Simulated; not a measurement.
# ScH3Br2: one candidate of a structure search, part 3 of 3

The task: take a trial cell of ScH3Br2 to zero force and stress.

DFT PBE, scalar-relativistic, plane waves, PAW. The steps go on from the part before.

## 7. Final relaxation

The end of the coarse run is made exact in the group found at a tolerance of 0.06 Å and reduced to its primitive cell.

Input file input.yaml:

```yaml
crystal:
  lattice:
    - [5.0575171146, 0.0, 0.0]
    - [-2.5287585573, 4.3799383013, 0.0]
    - [0.0, 0.0, 3.8643806773]
  atoms:
    - { symbol: Sc, position: [0.0, 0.0, 0.0] }
    - { symbol: H, position: [0.5, 0.0, 0.5] }
    - { symbol: H, position: [0.5, 0.5, 0.5] }
    - { symbol: H, position: [0.0, 0.5, 0.5] }
    - { symbol: Br, position: [0.3333333333, 0.6666666667, 0.0] }
    - { symbol: Br, position: [0.6666666667, 0.3333333333, 0.0] }
basis:
  ecutwfc: 420
kpoints:
  mp_grid: { grid: [12, 12, 10] }
hamiltonian:
  xc: pbe
scf:
  occupations: { method: gaussian, width: 0.1 }
output:
  forces: true
  stress: true
  eigenvalues: true
relax:
  adjacent_minimum: "off"
  f_tol: 0.01
  max_steps: 80
  cell: { stress_tol: 0.05 }
```

The run is started by

```sh
$ dft run input.yaml --threads 1 --pin off --max-ram 2560MiB --backend cpu --events-out ev --progress --plain --runs-dir out
```

What it wrote:

```text
Warning: RAYON_NUM_THREADS=1 ignored (pool sized by the plan → 1); use --threads N
Engine: dft, x86_64-unknown-linux-gnu
Pseudopotentials: kind: paw
Pseudopotential: Sc, paw, valence charge 11, recommended cutoff 420 eV (normal), Sc.paw
Pseudopotential: H, paw, valence charge 1, recommended cutoff 420 eV (normal), H.paw
Pseudopotential: Br, paw, valence charge 7, recommended cutoff 420 eV (normal), Br.paw
Functional definition: PBE
  parameter kappa = 0.804
  parameter beta = 0.06672455060314922
  exchange = pbe_x(kappa = kappa, mu = beta*pi^2/3)
  correlation = pbe_c(beta = beta)
Crystal: 6 atoms, lattice volume = 85.602 Å³
Basis set: ecut = 420 eV, 1711 PW (Γ), exchange–correlation on 72×72×54 points (8 copies of the dense FFT grid, shifted against one another)
Bands: 20, of which v1, the nominal top of the filled ones, is band 14 counted from 1 (13 counted from 0)
Symmetry: 24 space group operations
Space group: P6/mmm (ITA 191), of the structure as read, at distance tolerance 4.4e-5 Å
k-points: 114 of 1440
Non-local potential: Sc, projectors of the file, l = 0: 3, l = 1: 2, l = 2: 3, l = 3: 1
Non-local potential: H, projectors of the file, l = 0: 2, l = 1: 1
Non-local potential: Br, projectors of the file, l = 0: 2, l = 1: 2, l = 2: 2
PAW form: soft (Blöchl's): semilocal exchange-correlation on the pseudo side does not see the compensation charge
PAW one-centre angular grid: Sc, 590 points (default); XC on 64 Gauss nodes
PAW one-centre angular grid: H, 110 points (default); XC on 64 Gauss nodes
PAW one-centre angular grid: Br, 110 points (default); XC on 64 Gauss nodes
Initial density: superposition of atomic densities (neutral atoms: chi_scale 0, normalization atom), corrected by the library's trained network
Initial wavefunctions: pseudopotential atomic-orbital guess
Functional: x = pbe(κ = 0.804, μ = 0.2195149727645171), c = pbe(β = 0.06672455060314922)
SCF iter   1: F=—  HF=-7745.737755 eV  |F-HF|=—  |Δ(HF+E_count)|=         —  Δρ=6.60e-3  dr2=4.36e-2  ethr=1.77e-3  ⟨swp⟩=6.0  Hψ=11479  notcnv=0
preconditioner: auto → Kerker (q_TF=auto, 2.265 Å⁻¹)  [metal: Δε(μ)=0.009 eV  Ē_g=7.670 eV  σ=0.100 eV  W_gap=0.05  n_scr=20 (ndim 8)  ℏωp=17.9 eV  f_vac=0.000  D(μ)=3.17/eV (n_scr^D=26)]
SCF iter   2: F=—  HF=-7745.732783 eV  |F-HF|=—  |Δ(HF+E_count)|=   4.97e-3  Δρ=3.40e-3  dr2=1.23e-2  ethr=1.56e-4  ⟨swp⟩=1.5  Hψ=3312  notcnv=0
SCF iter   3: F=—  HF=-7745.731124 eV  |F-HF|=—  |Δ(HF+E_count)|=   1.66e-3  Δρ=5.65e-4  dr2=5.11e-4  ethr=4.39e-5  ⟨swp⟩=1.6  Hψ=2354  notcnv=0
SCF iter   4: F=—  HF=-7745.731019 eV  |F-HF|=—  |Δ(HF+E_count)|=   1.05e-4  Δρ=1.66e-4  dr2=5.07e-5  ethr=1.83e-6  ⟨swp⟩=2.1  Hψ=3007  notcnv=0
SCF iter   5: F=—  HF=-7745.730969 eV  |F-HF|=—  |Δ(HF+E_count)|=   4.97e-5  Δρ=4.00e-5  dr2=1.95e-6  ethr=1.81e-7  ⟨swp⟩=2.2  Hψ=3299  notcnv=0
SCF iter   6: F=-7745.730969 eV  HF=-7745.730969 eV  |F-HF|=3.98e-8  |Δ(HF+E_count)|=   2.90e-8  Δρ=9.53e-6  dr2=6.86e-8  ethr=3.57e-10  ⟨swp⟩=7.7  Hψ=12253  notcnv=0
SCF 1 converged in 6 iterations: F = -7745.730969 eV  dr2 = 6.86e-8
relax step   1: F+E_penalty+E_count = -7745.73096930 eV  Δ(F+E_penalty+E_count) = +0.000e0 eV  max|allowed force component| = 1.480e-16 eV/Å  Δτ_max = 0.0000 Å  P = -0.308 GPa  Ω = 85.602 Å³  (6 SCF iters, dr2 threshold 1.00e-7 eV, accepted)
Crystal: 6 atoms, lattice volume = 84.305 Å³
Basis set: ecut = 420 eV, 1663 PW (Γ), exchange–correlation on 72×72×54 points (8 copies of the dense FFT grid, shifted against one another)
Initial density: handed on by an earlier stage of this run
Initial wavefunctions: those handed on with the density
iter 1 solved again at ethr=2.16e-4 eV; its pass at ethr=3.10e-3 eV (dr2=6.04e-2 eV) is discarded
SCF iter   1: F=—  HF=-7745.748020 eV  |F-HF|=—  |Δ(HF+E_count)|=         —  Δρ=5.13e-3  dr2=6.05e-2  ethr=2.16e-4  ⟨swp⟩=1.0  Hψ=13234  notcnv=0
preconditioner: auto → Kerker (q_TF=auto, 2.270 Å⁻¹)  [metal: Δε(μ)=0.013 eV  Ē_g=7.670 eV  σ=0.100 eV  W_gap=0.07  n_scr=20 (ndim 8)  ℏωp=18.1 eV  f_vac=0.000  D(μ)=2.41/eV (n_scr^D=20)]
SCF iter   2: F=—  HF=-7745.742951 eV  |F-HF|=—  |Δ(HF+E_count)|=   5.07e-3  Δρ=2.48e-3  dr2=1.61e-2  ethr=2.16e-4  ⟨swp⟩=1.0  Hψ=2280  notcnv=0
SCF iter   3: F=—  HF=-7745.741013 eV  |F-HF|=—  |Δ(HF+E_count)|=   1.94e-3  Δρ=3.79e-4  dr2=2.21e-4  ethr=5.73e-5  ⟨swp⟩=1.1  Hψ=2290  notcnv=0
SCF iter   4: F=—  HF=-7745.740945 eV  |F-HF|=—  |Δ(HF+E_count)|=   6.80e-5  Δρ=1.23e-4  dr2=2.06e-5  ethr=7.90e-7  ⟨swp⟩=2.3  Hψ=3189  notcnv=0
SCF iter   5: F=—  HF=-7745.740942 eV  |F-HF|=—  |Δ(HF+E_count)|=   3.05e-6  Δρ=2.32e-5  dr2=1.05e-6  ethr=7.36e-8  ⟨swp⟩=1.9  Hψ=2818  notcnv=0
SCF iter   6: F=-7745.740941 eV  HF=-7745.740941 eV  |F-HF|=2.93e-9  |Δ(HF+E_count)|=   1.13e-7  Δρ=6.81e-6  dr2=6.59e-8  ethr=2.14e-9  ⟨swp⟩=6.7  Hψ=10250  notcnv=0
SCF 2 converged in 6 iterations: F = -7745.740941 eV  dr2 = 6.59e-8
relax step   2: F+E_penalty+E_count = -7745.74094139 eV  Δ(F+E_penalty+E_count) = -9.972e-3 eV  max|allowed force component| = 7.648e-16 eV/Å  Δτ_max = 0.0000 Å  P = +0.054 GPa  Ω = 84.305 Å³  energy of the carried Pulay correction = +5.485e-4 eV  (6 SCF iters, dr2 threshold 6.00e-7 eV, accepted)
Crystal: 6 atoms, lattice volume = 84.091 Å³
Basis set: ecut = 420 eV, 1651 PW (Γ), exchange–correlation on 72×72×54 points (8 copies of the dense FFT grid, shifted against one another)
iter 1 solved again at ethr=7.59e-5 eV; its pass at ethr=3.10e-3 eV (dr2=2.13e-2 eV) is discarded
SCF iter   1: F=—  HF=-7745.745151 eV  |F-HF|=—  |Δ(HF+E_count)|=         —  Δρ=3.42e-3  dr2=2.32e-2  ethr=7.59e-5  ⟨swp⟩=1.1  Hψ=12604  notcnv=0
preconditioner: auto → Kerker (q_TF=auto, 2.271 Å⁻¹)  [metal: Δε(μ)=0.027 eV  Ē_g=7.706 eV  σ=0.100 eV  W_gap=0.15  n_scr=20 (ndim 8)  ℏωp=18.1 eV  f_vac=0.000  D(μ)=2.22/eV (n_scr^D=8)]
SCF iter   2: F=—  HF=-7745.743071 eV  |F-HF|=—  |Δ(HF+E_count)|=   2.08e-3  Δρ=1.69e-3  dr2=6.22e-3  ethr=7.59e-5  ⟨swp⟩=1.0  Hψ=2281  notcnv=0
SCF iter   3: F=—  HF=-7745.742257 eV  |F-HF|=—  |Δ(HF+E_count)|=   8.14e-4  Δρ=2.89e-4  dr2=1.19e-4  ethr=2.22e-5  ⟨swp⟩=1.4  Hψ=2340  notcnv=0
SCF iter   4: F=—  HF=-7745.742207 eV  |F-HF|=—  |Δ(HF+E_count)|=   5.04e-5  Δρ=9.48e-5  dr2=1.29e-5  ethr=4.27e-7  ⟨swp⟩=2.1  Hψ=2982  notcnv=0
SCF iter   5: F=—  HF=-7745.742205 eV  |F-HF|=—  |Δ(HF+E_count)|=   1.69e-6  Δρ=1.88e-5  dr2=4.68e-7  ethr=4.60e-8  ⟨swp⟩=2.3  Hψ=3371  notcnv=0
SCF iter   6: F=-7745.742205 eV  HF=-7745.742205 eV  |F-HF|=5.09e-10  |Δ(HF+E_count)|=   7.76e-8  Δρ=5.33e-6  dr2=3.86e-8  ethr=1.52e-9  ⟨swp⟩=5.3  Hψ=9373  notcnv=0
SCF 3 converged in 6 iterations: F = -7745.742205 eV  dr2 = 3.86e-8
relax step   3: F+E_penalty+E_count = -7745.74220528 eV  Δ(F+E_penalty+E_count) = -1.264e-3 eV  max|allowed force component| = 3.269e-16 eV/Å  Δτ_max = 0.0000 Å  P = -0.127 GPa  Ω = 84.091 Å³  energy of the carried Pulay correction = +6.305e-4 eV  (6 SCF iters, dr2 threshold 4.25e-7 eV, accepted)
Crystal: 6 atoms, lattice volume = 84.003 Å³
iter 1 solved again at ethr=5.18e-6 eV; its pass at ethr=3.10e-3 eV (dr2=1.45e-3 eV) is discarded
SCF iter   1: F=—  HF=-7745.743034 eV  |F-HF|=—  |Δ(HF+E_count)|=         —  Δρ=9.21e-4  dr2=1.37e-3  ethr=5.18e-6  ⟨swp⟩=2.3  Hψ=12509  notcnv=0
preconditioner: auto → Kerker (q_TF=auto, 2.272 Å⁻¹)  [metal: Δε(μ)=0.010 eV  Ē_g=7.764 eV  σ=0.100 eV  W_gap=0.05  n_scr=20 (ndim 8)  ℏωp=18.1 eV  f_vac=0.000  D(μ)=2.17/eV (n_scr^D=8)]
SCF iter   2: F=—  HF=-7745.742895 eV  |F-HF|=—  |Δ(HF+E_count)|=   1.39e-4  Δρ=4.70e-4  dr2=3.82e-4  ethr=4.91e-6  ⟨swp⟩=1.1  Hψ=2290  notcnv=0
SCF iter   3: F=—  HF=-7745.742839 eV  |F-HF|=—  |Δ(HF+E_count)|=   5.63e-5  Δρ=9.01e-5  dr2=1.16e-5  ethr=1.36e-6  ⟨swp⟩=1.6  Hψ=2547  notcnv=0
SCF iter   4: F=—  HF=-7745.742808 eV  |F-HF|=—  |Δ(HF+E_count)|=   3.09e-5  Δρ=3.20e-5  dr2=1.34e-6  ethr=4.14e-8  ⟨swp⟩=2.1  Hψ=3263  notcnv=0
iter 5 did not close the SCF: its close was put off for the readings that it lacked (scf_convergence_deferred on its scf_iter line)
SCF iter   5: F=-7745.742808 eV  HF=-7745.742808 eV  |F-HF|=1.07e-8  |Δ(HF+E_count)|=   1.31e-7  Δρ=6.48e-6  dr2=4.32e-8  ethr=4.78e-9  ⟨swp⟩=2.2  Hψ=3476  notcnv=0
SCF iter   6: F=-7745.742808 eV  HF=-7745.742808 eV  |F-HF|=3.15e-10  |Δ(HF+E_count)|=   1.68e-8  Δρ=1.94e-6  dr2=5.34e-9  ethr=1.54e-10  ⟨swp⟩=3.0  Hψ=8162  notcnv=0
SCF 4 converged in 6 iterations: F = -7745.742808 eV  dr2 = 5.34e-9
relax step   4: F+E_penalty+E_count = -7745.74280816 eV  Δ(F+E_penalty+E_count) = -6.029e-4 eV  max|allowed force component| = 1.696e-16 eV/Å  Δτ_max = 0.0000 Å  P = +0.023 GPa  Ω = 84.003 Å³  energy of the carried Pulay correction = +6.728e-4 eV  (6 SCF iters, dr2 threshold 1.72e-7 eV, accepted)
Initial wavefunctions: pseudopotential atomic-orbital guess (no wavefunctions were taken with the density)
iter 1 solved again at ethr=1.19e-7 eV; its pass at ethr=3.10e-3 eV (dr2=3.34e-5 eV) is discarded
SCF iter   1: F=—  HF=-7745.742251 eV  |F-HF|=—  |Δ(HF+E_count)|=         —  Δρ=5.41e-5  dr2=2.84e-7  ethr=1.19e-7  ⟨swp⟩=4.2  Hψ=19223  notcnv=0
preconditioner: auto → Kerker (q_TF=auto, 2.272 Å⁻¹)  [metal: Δε(μ)=0.010 eV  Ē_g=7.757 eV  σ=0.100 eV  W_gap=0.06  n_scr=20 (ndim 8)  ℏωp=18.1 eV  f_vac=0.000  D(μ)=2.18/eV (n_scr^D=8)]
SCF iter   2: F=—  HF=-7745.742228 eV  |F-HF|=—  |Δ(HF+E_count)|=   2.29e-5  Δρ=2.87e-5  dr2=8.14e-8  ethr=1.01e-9  ⟨swp⟩=2.3  Hψ=3701  notcnv=0
SCF iter   3: F=—  HF=-7745.742229 eV  |F-HF|=—  |Δ(HF+E_count)|=   9.84e-7  Δρ=9.85e-7  dr2=6.40e-10  ethr=2.91e-10  ⟨swp⟩=2.1  Hψ=3310  notcnv=0
SCF iter   4: F=—  HF=-7745.742229 eV  |F-HF|=—  |Δ(HF+E_count)|=  3.61e-10  Δρ=3.06e-7  dr2=1.49e-10  ethr=2.29e-12  ⟨swp⟩=2.6  Hψ=3956  notcnv=0
iter 5 did not close the SCF: its close was put off for the readings that it lacked (scf_convergence_deferred on its scf_iter line)
SCF iter   5: F=-7745.742229 eV  HF=-7745.742229 eV  |F-HF|=1.82e-12  |Δ(HF+E_count)|=  2.82e-11  Δρ=1.13e-7  dr2=2.23e-11  ethr=1.00e-12  ⟨swp⟩=1.2  Hψ=2305  notcnv=0
SCF iter   6: F=-7745.742229 eV  HF=-7745.742229 eV  |F-HF|=1.82e-12  |Δ(HF+E_count)|=  9.09e-13  Δρ=3.02e-8  dr2=4.65e-13  ethr=1.00e-12  ⟨swp⟩=3.2  Hψ=7817  notcnv=0
SCF 5 converged in 6 iterations: F = -7745.742229 eV  dr2 = 4.65e-13
relax step   5: F+E_penalty+E_count = -7745.74222864 eV  Δ(F+E_penalty+E_count) = +5.795e-4 eV  max|allowed force component| = 1.727e-16 eV/Å  Δτ_max = 0.0000 Å  P = +0.020 GPa  Ω = 84.003 Å³  stress off target by 2.43e-2 GPa  SCF on the basis re-selected at this cell (its energy is not comparable with the rows above)  (6 SCF iters)
basis re-selected at this cell: Δ(F+E_penalty+E_count) = +5.795e-4 eV, ΔP = -0.003 GPa vs the last step (what re-selecting the basis moved, of the pressure what is left beyond the Pulay correction that the steps carried, after the strain that the cell walked since its last selection, with what the two solves' SCF thresholds leave and, on support functions, any second-order correction that the steps lacked; it is no measure of the basis error at this ecutwfc). This SCF's stress stands 2.43e-2 GPa from its target on what of the cell is left free (relax.cell.stress_tol is 5.00e-2 GPa) and its largest allowed force component is 1.73e-16 eV/Å (relax.f_tol is 1.00e-2 eV/Å): within both
SCF converged after 6 iterations
Free energy (F): -7745.742229 eV
Harris-Foulkes:  -7745.742229 eV  (|F-HF|=1.82e-12)
Internal energy: -7745.731334 eV  (E = F + TS)
E sigma→0 (E₀):  -7745.736781 eV
Entropy (-TS):   -0.010894 eV (-1.816 meV/atom)
Fermi energy:    7.377111 eV
--- Per-component energies (eV) ---
  E_band       = -204.071643
  E_kinetic    = 562.156625
  E_local      = -1313.638333  (includes V_loc(G=0)·N_el)
  E_nonlocal   = 227.282136
  E_hartree    = 413.957548
  E_xc         = -656.441604
  E_vxc        = -366.762969  (∫ρ·V_xc dr)
  E_paw        = -5450.388925  (= ΣΔE_a)
  E_vpaw       = -141.021521  (= ΣTr[D̂ρ^β])
  E_aug_tail   = -0.002673  (compensation charges beyond the density's cutoff)
  E_ewald      = -1528.656108
  E_smearing   = -0.010894  (= −TS)
  E_closure    = 0.000000  (closes the sum)
  Σ components = -7745.742229   (vs F -7745.742229, Δ=0.00e0)
--- Forces (eV/Å), atoms counted from 1 ---
  atom   1  Sc     0.00000000    -0.00000000     0.00000000
  atom   2  H      0.00000000     0.00000000     0.00000000
  atom   3  H      0.00000000    -0.00000000     0.00000000
  atom   4  H      0.00000000     0.00000000     0.00000000
  atom   5  Br    -0.00000000    -0.00000000    -0.00000000
  atom   6  Br     0.00000000     0.00000000     0.00000000
  max |Σ_I F_I| component: 7.40e-17 eV/Å
--- Stress (GPa, compression-positive) ---
        0.024317       0.000000      -0.000000
        0.000000       0.024317      -0.000000
       -0.000000      -0.000000       0.012339
  P = ⅓ Tr σ = 0.0203 GPa (0.203 kbar)
--- Band table (eV; the first three rows and the last of 114) ---
  k-point 0: bands = ["-43.6738", "-22.3039", "-22.3039", "-22.1559", "-10.2472", "-8.0381", "0.1508", "0.1508", "3.1408", "3.7382", "3.8783", "3.8783", "5.0618", "7.8099", "8.2329", "8.2329", "8.5004", "8.5004", "9.4201", "9.5797"]
  k-point 1: bands = ["-43.6736", "-22.3035", "-22.3035", "-22.1601", "-10.2149", "-8.0198", "0.2150", "0.2150", "2.0236", "3.9127", "3.9127", "4.8591", "4.9209", "7.9665", "7.9665", "7.9806", "8.3945", "8.3945", "9.4889", "9.4889"]
  k-point 2: bands = ["-43.6729", "-22.3025", "-22.3025", "-22.1713", "-10.1278", "-7.9710", "0.3958", "0.3958", "0.8303", "4.0076", "4.0076", "4.3795", "6.2896", "7.2629", "7.2629", "8.1276", "8.1276", "8.3843", "9.3840", "9.3840"]
  k-point 113: bands = ["-43.6709", "-22.3043", "-22.3043", "-22.2001", "-8.9588", "-8.9588", "0.3293", "0.4479", "0.4479", "2.9929", "2.9929", "4.8386", "5.9470", "7.6709", "7.6709", "8.2522", "8.2522", "9.0107", "9.4506", "9.4506"]
--- Relaxed structure (4 steps of the walk, 4 accepted, 1 SCFs on fresh bases) ---
  F+E_penalty+E_count = -7745.74222864 eV   max|allowed force component| = 1.727e-16 eV/Å   (the final SCF, on the basis selected at the relaxed cell)
  cell:  # Å, volume = 84.0031 Å³
    - [5.0885332306324385, 2.6521454666104314e-33, 2.946828296233813e-34]
    - [-2.5442666153162192, 4.406799045728992, 2.1494839338046766e-33]
    - [2.2516317926906518e-34, 2.0264686134215867e-33, 3.7460995424099472]
  atoms:
    - { symbol: Sc, position: [9.0709617842832e-34, 4.3483049115411105e-34, 6.588873714519077e-83] }
    - { symbol: H, position: [0.5, 5.374309441230594e-35, 0.5] }
    - { symbol: H, position: [0.5, 0.5000000000000001, 0.5] }
    - { symbol: H, position: [5.551115123125783e-17, 0.5000000000000001, 0.5] }
    - { symbol: Br, position: [0.33333333333333337, 0.6666666666666669, 0.0] }
    - { symbol: Br, position: [0.6666666666666667, 0.33333333333333337, 0.0] }
```

Run time: 41 s. Hardware: 1 thread of AMD EPYC 7B13 (Zen 3), shared host; peak memory 0.54 GiB.

Step by step:

```csv
step,E - E(step 1) (eV/cell),largest force component (eV/Å),pressure (GPa),volume (Å³)
1,0.0000,0.0000,-0.31,85.60
2,-0.0100,0.0000,0.05,84.31
3,-0.0112,0.0000,-0.13,84.09
4,-0.0118,0.0000,0.02,84.00
5,-0.0113,0.0000,0.02,84.00
```

Step 1 is the start. Step 5 repeats the geometry before it on a plane-wave basis chosen anew for that cell, so its energy need not be comparable with the rows above.

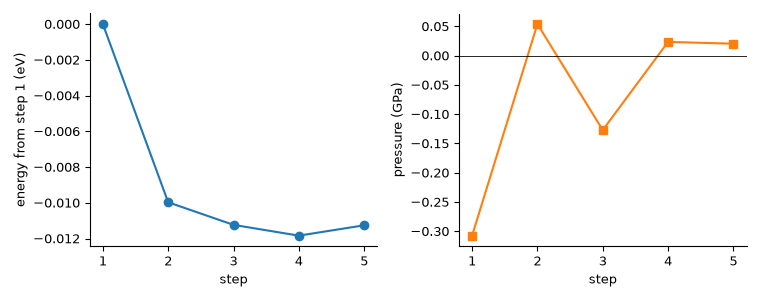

Energy and pressure along the relaxation.

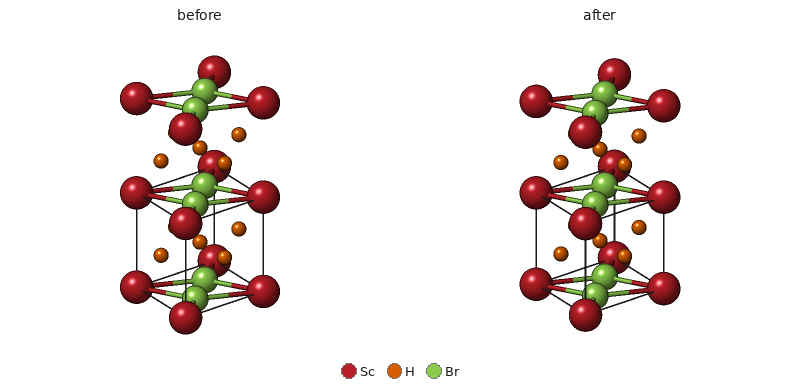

The structure before (left) and after (right) the relaxation, drawn at the same scale.

|  | before | after | change |
| --- | --- | --- | --- |
| a (Å) | 5.058 | 5.089 | +0.6 % |
| b (Å) | 5.058 | 5.089 | +0.6 % |
| c (Å) | 3.864 | 3.746 | -3.1 % |
| volume (Å³/atom) | 14.27 | 14.00 | -1.9 % |
| shortest distance (Å) | 2.422 | 2.380 | -1.7 % |
| space group (0.01 Å) | P6/mmm | P6/mmm | same |

The run keeps the 24 symmetry operations of the start, so it could not have lowered the symmetry.

## 8. Variant: xc_grid 3, hubbard.sites [{species: Sc, l: d, u_eff: 5.0}], hubbard.double_counting fll

Input file input.yaml:

```yaml
crystal:
  lattice:
    - [5.0885332306, 0.0, 0.0]
    - [-2.5442666153, 4.4067990457, 0.0]
    - [0.0, 0.0, 3.7460995424]
  atoms:
    - { symbol: Sc, position: [0.0, 0.0, 0.0] }
    - { symbol: H, position: [0.5, 0.0, 0.5] }
    - { symbol: H, position: [0.5, 0.5, 0.5] }
    - { symbol: H, position: [0.0, 0.5, 0.5] }
    - { symbol: Br, position: [0.3333333333, 0.6666666667, 0.0] }
    - { symbol: Br, position: [0.6666666667, 0.3333333333, 0.0] }
basis:
  ecutwfc: 420
  xc_grid: 3
kpoints:
  mp_grid: { grid: [12, 12, 10] }
hamiltonian:
  xc: pbe
  hubbard: { sites: [{ species: Sc, l: d, u_eff: 5.0 }], double_counting: fll }
scf:
  occupations: { method: gaussian, width: 0.1 }
output:
  forces: true
  eigenvalues: true
  stress: true
```

The run is started by

```sh
$ dft run input.yaml --threads 1 --pin off --max-ram 2560MiB --backend cpu --events-out ev --progress --plain --runs-dir out
```

What it wrote (excerpt; [...] marks lines left out):

```text
Warning: RAYON_NUM_THREADS=1 ignored (pool sized by the plan → 1); use --threads N
Sc: projections on atomic orbitals take those of the free atom [Ne] 3s2 3p6 3d1 4s2, of charge +0.00 (hamiltonian.pseudopotentials.projection_atoms); the dataset's partial waves leave at most 3.7e-7 of an orbital's norm unspanned inside its sphere
[...]
--- Stress (GPa, compression-positive) ---
        5.382202      -0.000000      -0.000000
       -0.000000       5.382202      -0.000000
       -0.000000      -0.000000      -0.261303
  P = ⅓ Tr σ = 3.5010 GPa (35.010 kbar)
--- Band table (eV; the first three rows and the last of 114) ---
  k-point 0: bands = ["-44.7393", "-23.3858", "-23.3858", "-23.0285", "-10.0636", "-7.8355", "0.4575", "0.4575", "3.3248", "3.9031", "3.9429", "3.9429", "5.2700", "7.6516", "8.5744", "8.5744", "9.2038", "10.0518", "10.0518", "10.2923"]
[...]
Occupation matrices written to <dir>
```

It took 14 s on 1 thread of AMD EPYC 7B13 (Zen 3), shared host; peak memory 0.62 GiB.

```csv
run,ending,energy change,pressure (GPa),gap (eV),force (eV/Å),cycles,time
step 7,converged,0,0.0,0.00,0.00,-,41 s
variant,converged,+516.8 meV/atom (Hubbard term changed: no physical gain or loss),3.5,0.00,0.00,10,14 s
```

Changing the numerical grids, Hubbard U and double counting of the Hubbard term moves the energy by +516.8 meV/atom, and the pressure goes from 0.0 to 3.5 GPa. The U term adds an energy of its own, so the shift says nothing about which run is better.

## 9. Outcome

What follows sums up all 3 parts. Changes of volume or cell count from the first structure of part 1.

```
                                                              quantity                                                                       value
                                symmetry at the end (tolerance 0.05 Å)                                                space group P6/mmm (No. 191)
                                                     conventional cell  a = 5.089 Å, b = 5.089 Å, c = 3.746 Å, α = 90.00°, β = 90.00°, γ = 120.00°
                                                                volume                                                               14.00 Å³/atom
energy over the elements (uncorrected; H, N, O, F and Cl as molecules)                                                               +0.68 eV/atom
                                                       gap on the mesh                                                                none (metal)
```

What this shows: The space group P6/mmm (No. 191) is kept, and the volume per atom shrinks by 20.4 % from the first guess. With a positive formation energy it can't be a ground state. No finished test with a distortion of lower symmetry is shown, so the end may be a saddle point. Other magnetic orders were not searched.
